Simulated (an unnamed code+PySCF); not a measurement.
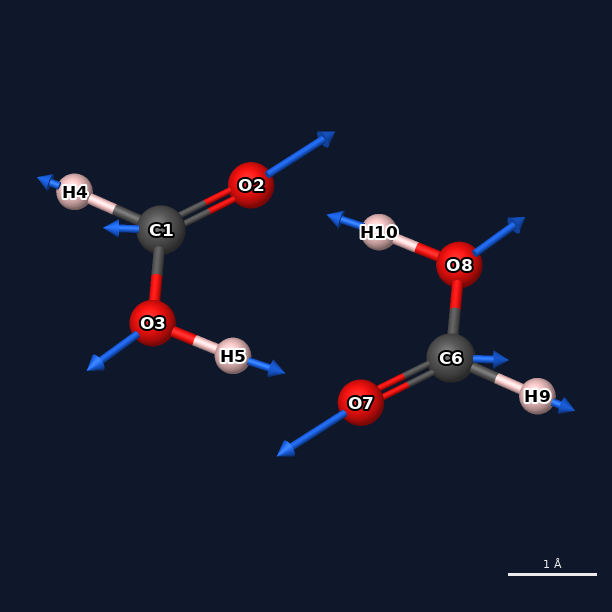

Figure made from data computed with the unnamed code+PySCF.

Arrows show the forces on the atoms, 0.8 Å of arrow for 1 eV/Å; forces under a tenth of the largest aren't drawn. Level of theory: R-PBE/def2-SVP (unnamed code).

List the force components in the frame of the picture (x right, y up, z towards the viewer), in eV/Å.

```tsv
atom	Fx	Fy	Fz
C1	−0.52	0.02	0.02
O2	0.97	0.62	−0.48
O3	−0.72	−0.53	0.40
H4	−0.32	0.13	−0.07
H5	0.53	−0.18	0.09
C6	0.52	−0.02	−0.02
O7	−0.97	−0.62	0.48
O8	0.72	0.53	−0.40
H9	0.32	−0.13	0.07
H10	−0.53	0.18	−0.09
```
